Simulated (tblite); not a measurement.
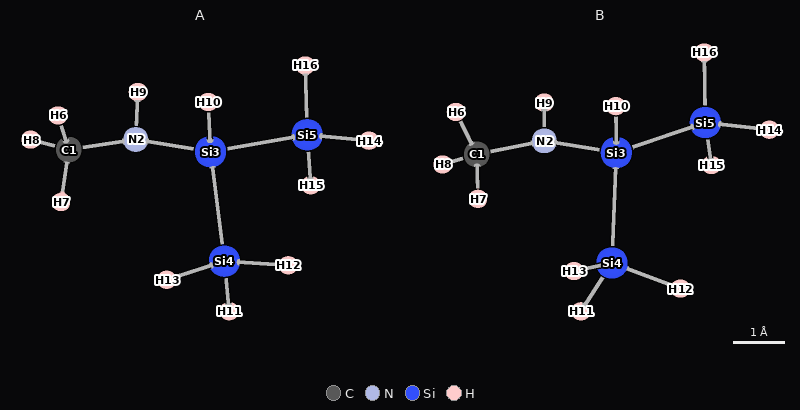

Two geometries of CH₁₁NSi₃, drawn at one scale. One is the start of a relaxation, the other its converged end. The picture is a ball-and-stick view, seen at a tilt.

These are results of GFN2-xTB geometry optimisation, gas phase (tblite), not measurements. 

Which of the two is the end point?

Structure B is the relaxed one. H11 moves most after the best rigid fit: 0.98 Å. By element the largest moves are H 0.98 Å, Si 0.26 Å, C 0.19 Å, N 0.17 Å. Some distances before and after: Si4–H12 1.502 → 1.467 Å, Si4–H13 1.491 → 1.469 Å, N2–H9 1.027 → 1.009 Å, Si4–H11 1.483 → 1.467 Å. Bond angles that change, for instance: Si4–Si3–Si5 103.3° → 118.3°, Si3–N2–H9 107.4° → 118.1°, N2–Si3–Si5 113.8° → 104.8°. Among other motions, groups turn about Si3–Si4 by about 25°. After 146 geometry steps the energy has fallen by 6.43 kcal/mol.

Timing: the GFN2-xTB geometry optimisation behind this (16 atoms in its input) took 1.1 s (wall time) on one thread of Arm Neoverse V1, with a peak memory of 0.18 GiB. The host was shared, so the time is rough.
